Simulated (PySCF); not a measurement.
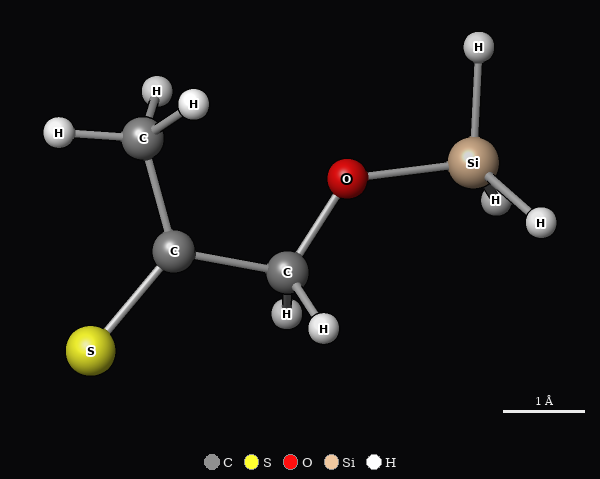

The structure as given in the input (ball-and-stick view, seen at a tilt). Bond lengths as drawn: C–C 1.48 to 1.50 Å, C–H 1.09 to 1.10 Å, C–O 1.39 Å, C–S 1.62 Å, H–Si 1.45 to 1.47 Å and O–Si 1.62 Å.

## NMR shielding calculation, with input and output: C3H8OSSi

System: C3H8OSSi, SMILES CC(=S)CO[SiH3].
Method: GIAO BHandHLYP/pcSseg-1 NMR shielding, non-relativistic, gas phase (PySCF 2.14.0).

The geometry comes from this level: GFN2-xTB. It belongs to a series of runs on one base structure; here: BHandHLYP/pcSseg-1; grid level 4; conv 1e-07. Figures and captions count atoms from 1; the log counts them from 0 in places.

## Input file
```
{"job": {"kind": "nmr", "xc": "BHandHLYP", "basis": "pcSseg-1", "pop": true, "grid": 4, "scf": {"conv": 1e-07}}, "charge": 0, "multiplicity": 1}
C     -2.020355    -0.009694     0.394947
C     -1.319014    -0.303286    -0.876672
S     -2.097493    -0.720082    -2.238270
C      0.178674    -0.200912    -0.874273
O      0.676348     0.151453     0.373049
Si     2.216818     0.336795     0.853286
H     -1.661134    -0.685438     1.171976
H     -3.095532    -0.111231     0.277860
H     -1.771255     1.000333     0.722813
H      0.596810    -1.165051    -1.197643
H      0.480555     0.537888    -1.630867
H      2.975613    -0.900018     0.649654
H      1.964469     0.658118     2.246864
H      2.874817     1.410652     0.105108
```

The first line tells a small driver script what to run in PySCF; the rest is the geometry in Å.

Hardware: 1 CPU thread, shared host.

Launched with:
```bash
OMP_NUM_THREADS=1 python <driver script> task.json out
```

## Output
```
final grid: 297360 points
cycle   1  E = -881.7605982099  dE =  7.970e-01  |g| = 6.969e-01  |ddm| = 3.344e+00
cycle   2  E = -881.7147591914  dE =  4.584e-02  |g| = 8.740e-01  |ddm| = 1.330e+00
cycle   3  E = -881.8663646616  dE = -1.516e-01  |g| = 8.085e-02  |ddm| = 8.236e-01
cycle   4  E = -881.8674273388  dE = -1.063e-03  |g| = 5.709e-02  |ddm| = 1.254e-01
cycle   5  E = -881.8682005832  dE = -7.732e-04  |g| = 1.076e-02  |ddm| = 7.881e-02
cycle   6  E = -881.8682327048  dE = -3.212e-05  |g| = 2.580e-03  |ddm| = 1.558e-02
cycle   7  E = -881.8682344686  dE = -1.764e-06  |g| = 7.826e-04  |ddm| = 4.622e-03
cycle   8  E = -881.8682346941  dE = -2.255e-07  |g| = 3.226e-04  |ddm| = 2.200e-03
cycle   9  E = -881.8682347280  dE = -3.383e-08  |g| = 7.855e-05  |ddm| = 6.881e-04
converged SCF energy = -881.8682347280

GIAO shielding tensors (ppm)
atom      isotropic    diamagn.    paramagn.     s11        s22        s33       span
  0 C      144.511     245.553    -101.042    120.554    137.501    175.478     54.924
  1 C     -101.283     259.322    -360.605   -288.491   -152.701    137.344    425.834
  2 S     -360.625    1055.905   -1416.530  -1382.278   -364.115    664.519   2046.798
  3 C      107.199     242.240    -135.041     87.931     93.142    140.524     52.594
  4 O      320.719     402.646     -81.926    291.155    321.350    349.653     58.498
  5 Si     396.280     878.959    -482.679    358.970    360.225    469.645    110.674
  6 H       28.734      29.581      -0.847     24.562     29.537     32.104      7.541
  7 H       28.710      28.789      -0.079     24.826     29.127     32.176      7.350
  8 H       28.731      29.544      -0.813     24.582     29.490     32.121      7.539
  9 H       27.046      30.071      -3.026     22.014     27.239     31.883      9.869
 10 H       27.028      29.982      -2.955     22.016     27.248     31.820      9.804
 11 H       27.256      29.499      -2.243     24.254     25.391     32.124      7.869
 12 H       27.194      30.002      -2.807     23.291     25.997     32.294      9.003
 13 H       27.255      29.464      -2.209     24.235     25.360     32.170      7.935
```

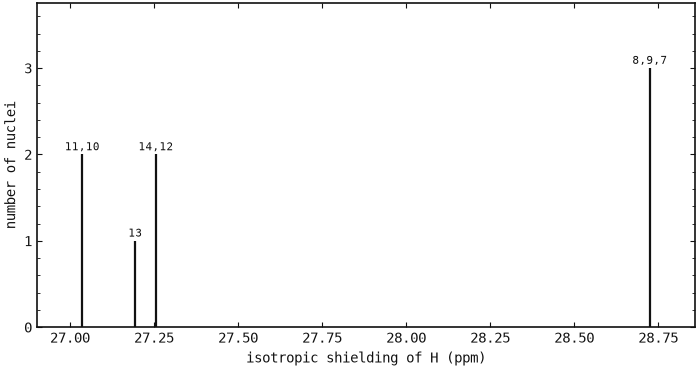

Isotropic shieldings of the hydrogen nuclei in this fixed geometry, labelled by atom number; shielding grows to the right, so chemical shift grows to the left. The least shielded is H11 (27.0 ppm), the most shielded H7 (28.7 ppm).

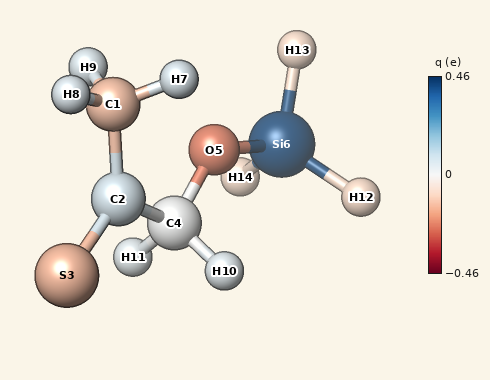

Hirshfeld charges, as the colour of each atom (ball-and-stick view, seen at a tilt; atoms are numbered from 1 in the order of the input). By element: C −0.13 to +0.07, S −0.14, O −0.23, Si +0.43 and H −0.09 to +0.05 e.

## Summary

| quantity | value |
| --- | --- |
| outcome | converged |
| total energy | −881.868235 hartree |
| HOMO | −7.50 eV |
| LUMO | −0.88 eV |
| dipole moment | 2.63 D |
| isotropic shielding, C | −101.3 to 144.5 ppm |
| isotropic shielding, S | −360.6 ppm |
| isotropic shielding, O | 320.7 ppm |
| isotropic shielding, Si | 396.3 ppm |
| isotropic shielding, H | 27.0 to 28.7 ppm |
| wall time | 52 s |
| peak memory | 0.75 GiB |

Settings chosen away from the usual ones: BHandHLYP/pcSseg-1; grid level 4; conv 1e-07.

Hardware used: one thread of Arm Neoverse N1. The machine was shared with other jobs.
